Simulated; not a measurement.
## Run report: Mg3O2, single-point calculation

Mg3O2 (R-3c, 10 atoms in the cell), computed with DFT, PBE, plane waves, PAW, no spin polarisation.

The structure was made by swapping elements on the sites of another compound; it need not be a known phase.

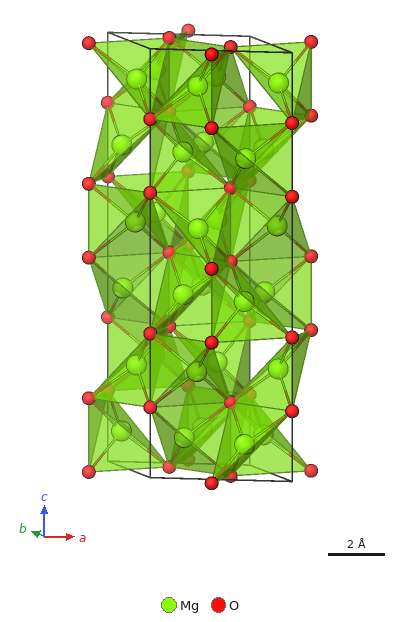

**Figure 1.** The input geometry (polyhedral view of the cell 3 times as large as that of the calculation, set on its symmetry axes, seen slightly off an axis; polyhedra are completed across the faces of the cell).

Input file
```yaml
crystal:
  lattice:
    - [2.6356944788, 1.5217189168, 5.2096808032]
    - [-2.6356944788, 1.5217189168, 5.2096808032]
    - [0.0, -3.0434378336, 5.2096808032]
  atoms:
    - { symbol: Mg, position: [0.577472075, 0.922527925, 0.25] }
    - { symbol: Mg, position: [0.25, 0.577472075, 0.922527925] }
    - { symbol: Mg, position: [0.922527925, 0.25, 0.577472075] }
    - { symbol: Mg, position: [0.422527925, 0.077472075, 0.75] }
    - { symbol: Mg, position: [0.75, 0.422527925, 0.077472075] }
    - { symbol: Mg, position: [0.077472075, 0.75, 0.422527925] }
    - { symbol: O, position: [0.3359869984, 0.3359869984, 0.3359869984] }
    - { symbol: O, position: [0.1640130016, 0.1640130016, 0.1640130016] }
    - { symbol: O, position: [0.6640130016, 0.6640130016, 0.6640130016] }
    - { symbol: O, position: [0.8359869984, 0.8359869984, 0.8359869984] }
basis:
  ecutwfc: "250 eV"
kpoints:
  mp_grid: { grid: [12, 12, 12] }
hamiltonian:
  xc: pbe
scf:
  occupations: { method: gaussian, width: 0.02 }
output:
  forces: true
  eigenvalues: true
  stress: true
```

Machine: 1 thread of Intel Xeon @ 2.50GHz (Skylake/Cascade Lake), 192 GiB of memory available, shared host.

Launch command:
```bash
dft run input.yaml --threads 1 --pin off --max-ram 2560MiB --backend cpu --events-out ev --progress --plain --runs-dir out
```

Output
```
Warning: basis.ecutwfc = 250 eV is below the records' recommended 420 eV, and the density's cutoff is lower with it unless basis.ecutrho_ratio is high enough to keep the records' density cutoff: compare with a run at a higher cutoff
Engine: dft, x86_64-unknown-linux-gnu
Pseudopotentials: kind: paw
Pseudopotential: Mg, paw, valence charge 10, recommended cutoff 420 eV (normal), Mg.paw
Pseudopotential: O, paw, valence charge 6, recommended cutoff 420 eV (normal), O.paw
Functional definition: PBE
  parameter kappa = 0.804
  parameter beta = 0.06672455060314922
  exchange = pbe_x(kappa = kappa, mu = beta*pi^2/3)
  correlation = pbe_c(beta = beta)
Crystal: 10 atoms, lattice volume = 125.369 Å³
Basis set: ecut = 250 eV, 1117 PW (Γ), exchange–correlation on 64×64×64 points (8 copies of the dense FFT grid, shifted against one another)
Bands: 52, of which v1, the nominal top of the filled ones, is band 42 counted from 1 (41 counted from 0)
Symmetry: 12 space group operations
Space group: R-3c (ITA 167), of the structure as read, at distance tolerance 5.0e-5 Å
k-points: 189 of 1728
Non-local potential: Mg, projectors of the file, l = 0: 3, l = 1: 2, l = 2: 1
Non-local potential: O, projectors of the file, l = 0: 2, l = 1: 2, l = 2: 1
PAW form: soft (Blöchl's): semilocal exchange-correlation on the pseudo side does not see the compensation charge
PAW one-centre angular grid: Mg, 110 points (default); XC on 64 Gauss nodes
PAW one-centre angular grid: O, 110 points (default); XC on 64 Gauss nodes
Initial density: superposition of atomic densities (neutral atoms: chi_scale 0, normalization atom), corrected by the library's trained network
Initial wavefunctions: pseudopotential atomic-orbital guess
Functional: x = pbe(κ = 0.804, μ = 0.2195149727645171), c = pbe(β = 0.06672455060314922)
SCF iter   1: F=—  HF=-13811.467040 eV  |F-HF|=—  |Δ(HF+E_count)|=         —  Δρ=4.39e-2  dr2=8.58e-1  ethr=1.77e-3  ⟨swp⟩=7.5  Hψ=43433  notcnv=0  defer=23
preconditioner: auto → Resta (q_TF=auto, 2.552 Å⁻¹)  ε∞=4.9  [insulator: Δε(μ)=0.450 eV  Ē_g=8.909 eV  σ=0.020 eV  W_gap=1.00  n_scr=34 (ndim 8)  ℏωp=17.5 eV  f_vac=0.000  D(μ)=0.00/eV (n_scr^D=0)  ε∞_Penn≈4.9]
SCF iter   2: F=—  HF=-13811.285750 eV  |F-HF|=—  |Δ(HF+E_count)|=   1.81e-1  Δρ=1.75e-2  dr2=9.42e-2  ethr=1.02e-3  ⟨swp⟩=2.0  Hψ=14698  notcnv=0  defer=759
SCF iter   3: F=—  HF=-13811.290374 eV  |F-HF|=—  |Δ(HF+E_count)|=   4.62e-3  Δρ=3.44e-3  dr2=6.64e-3  ethr=1.12e-4  ⟨swp⟩=2.0  Hψ=13600  notcnv=0  defer=760
SCF iter   4: F=—  HF=-13811.291530 eV  |F-HF|=—  |Δ(HF+E_count)|=   1.16e-3  Δρ=2.71e-4  dr2=9.44e-5  ethr=7.90e-6  ⟨swp⟩=2.0  Hψ=12835  notcnv=0  defer=571
automatic band count: iteration 4 solves 51 bands in place of 52: the levels show a gap, and the empty bands left out lie too high to hold charge; the band table lists the bands solved (type scf.n_extra_bands for more)
SCF iter   5: F=—  HF=-13811.291384 eV  |F-HF|=—  |Δ(HF+E_count)|=   1.47e-4  Δρ=6.99e-5  dr2=7.57e-6  ethr=1.12e-7  ⟨swp⟩=3.0  Hψ=17006  notcnv=0  defer=571
SCF iter   6: F=—  HF=-13811.291381 eV  |F-HF|=—  |Δ(HF+E_count)|=   2.62e-6  Δρ=2.01e-5  dr2=3.71e-7  ethr=9.01e-9  ⟨swp⟩=2.0  Hψ=16869  notcnv=0  defer=571
SCF iter   7: F=-13811.291381 eV  HF=-13811.291381 eV  |F-HF|=2.58e-9  |Δ(HF+E_count)|=   3.81e-8  Δρ=2.38e-6  dr2=4.40e-9  ethr=1.19e-10  ⟨swp⟩=9.2  Hψ=36818  notcnv=0
SCF 1 converged in 7 iterations: F = -13811.291381 eV  dr2 = 4.40e-9
  greatest PAW one-centre occupation: 1.003 electrons in one spin orbital (limit 2), on the Mg atom at site 3 (counted from 0), in its partial waves of l = 1
SCF converged after 7 iterations
Free energy (F): -13811.291381 eV
Harris-Foulkes:  -13811.291381 eV  (|F-HF|=2.58e-9)
Internal energy: -13811.291381 eV  (E = F + TS)
E sigma→0 (E₀):  -13811.291381 eV
Fermi energy:    9.389683 eV
--- Per-component energies (eV) ---
  E_band       = -1995.579396
  E_kinetic    = 1203.719657
  E_local      = -10179.157259  (includes V_loc(G=0)·N_el)
  E_nonlocal   = 729.834101
  E_hartree    = 3590.657930
  E_xc         = -485.633338
  E_vxc        = -622.686706  (∫ρ·V_xc dr)
  E_paw        = -2379.164092  (= ΣΔE_a)
  E_vpaw       = -308.658746  (= ΣTr[D̂ρ^β])
  E_aug_tail   = 0.052617  (compensation charges beyond the density's cutoff)
  E_ewald      = -6291.600997
  E_smearing   = -0.000000  (= −TS)
  E_closure    = 0.000000  (closes the sum)
  Σ components = -13811.291381   (vs F -13811.291381, Δ=0.00e0)
--- Forces (eV/Å), atoms counted from 1 ---
  atom   1  Mg     0.00095242     0.00000000     0.00000000
  atom   2  Mg    -0.00047621     0.00082482    -0.00000000
  atom   3  Mg    -0.00047621    -0.00082482     0.00000000
  atom   4  Mg    -0.00095242     0.00000000     0.00000000
  atom   5  Mg     0.00047621    -0.00082482     0.00000000
  atom   6  Mg     0.00047621     0.00082482    -0.00000000
  atom   7  O     -0.00000000     0.00000000    -0.00359713
  atom   8  O     -0.00000000    -0.00000000     0.00359713
  atom   9  O      0.00000000     0.00000000     0.00359713
  atom  10  O      0.00000000     0.00000000    -0.00359713
  max |Σ_I F_I| component: 4.59e-18 eV/Å
--- Stress (GPa, compression-positive) ---
        0.481965      -0.000000       0.000000
        0.000000       0.481965       0.000000
        0.000000       0.000000       0.931243
  P = ⅓ Tr σ = 0.6317 GPa (6.317 kbar)
--- Band table (eV; the first three rows and the last of 189) ---
  k-point 0: bands = ["-67.2986", "-67.2958", "-67.2918", "-67.2918", "-67.2914", "-67.2914", "-34.0754", "-34.0732", "-34.0732", "-34.0677", "-34.0647", "-34.0635", "-34.0635", "-34.0574", "-34.0572", "-34.0422", "-34.0422", "-34.0261", "-34.0261", "-34.0022", "-34.0022", "-33.9945", "-33.9927", "-33.9927", "-11.0503", "-10.4057", "-10.3661", "-10.0333", "1.9230", "2.7216", "2.7216", "3.3004", "3.3478", "3.3478", "4.2043", "4.2043", "4.4886", "4.4886", "4.7786", "4.9615", "5.6182", "8.8866", "10.9642", "10.9642", "12.5184", "12.9963", "12.9963", "13.6726", "13.6726", "16.1651", "16.1875"]
  k-point 1: bands = ["-67.2984", "-67.2954", "-67.2923", "-67.2922", "-67.2918", "-67.2917", "-34.0774", "-34.0749", "-34.0735", "-34.0715", "-34.0676", "-34.0632", "-34.0625", "-34.0585", "-34.0574", "-34.0416", "-34.0389", "-34.0266", "-34.0262", "-34.0145", "-34.0078", "-33.9974", "-33.9959", "-33.9946", "-11.0388", "-10.4096", "-10.3695", "-10.0421", "1.9425", "2.6772", "2.7037", "3.2330", "3.2955", "3.3706", "4.1918", "4.2465", "4.3401", "4.5160", "4.8132", "4.9019", "5.8604", "8.9302", "10.9335", "10.9600", "12.4648", "12.8613", "12.8920", "13.5879", "13.7778", "16.1294", "16.3108"]
  k-point 2: bands = ["-67.2979", "-67.2946", "-67.2922", "-67.2921", "-67.2919", "-67.2917", "-34.0779", "-34.0717", "-34.0704", "-34.0691", "-34.0661", "-34.0576", "-34.0571", "-34.0531", "-34.0512", "-34.0398", "-34.0331", "-34.0285", "-34.0239", "-34.0157", "-34.0094", "-33.9987", "-33.9978", "-33.9920", "-11.0014", "-10.4304", "-10.3646", "-10.0641", "2.0239", "2.6223", "2.6551", "3.0772", "3.1847", "3.4776", "4.0878", "4.2026", "4.3642", "4.6217", "4.8934", "4.9163", "6.3788", "9.0459", "10.8724", "10.9483", "12.3419", "12.6026", "12.6759", "13.3089", "14.0103", "16.0023", "16.5818"]
  k-point 188: bands = ["-67.2954", "-67.2954", "-67.2926", "-67.2926", "-67.2926", "-67.2926", "-34.0752", "-34.0752", "-34.0721", "-34.0721", "-34.0721", "-34.0721", "-34.0676", "-34.0676", "-34.0268", "-34.0268", "-34.0268", "-34.0268", "-34.0114", "-34.0114", "-34.0114", "-34.0114", "-34.0059", "-34.0059", "-10.7735", "-10.7735", "-10.1662", "-10.1662", "2.6616", "2.6616", "2.8663", "2.8663", "2.8663", "2.8663", "4.3518", "4.3518", "4.5519", "4.5519", "4.5519", "4.5519", "7.8190", "7.8190", "11.7423", "11.7423", "11.7423", "11.7423", "12.8684", "12.8684", "15.1509", "15.1509", "15.1509"]
```

Key numbers

| quantity | value |
| --- | --- |
| outcome | converged |
| space group (tolerance 0.01 Å) | R-3c (167) |
| electrons treated | 84 |
| free energy | −13811.2914 eV |
| Fermi energy | 9.390 eV |
| gap on the k-point mesh | 0.41 eV |
| pressure | 0.63 GPa |
| largest force (length of the vector) | 0.004 eV/Å |
| wall time | 41 s |
| peak memory | 0.67 GiB |

Remarks

Settings chosen away from the usual ones: basis.ecutwfc set to 250 eV (from 420). These settings are looser than, or depart from, a standard set-up, so the numbers are not reference values for this system. The program warns: the cutoff is below the recommended one.
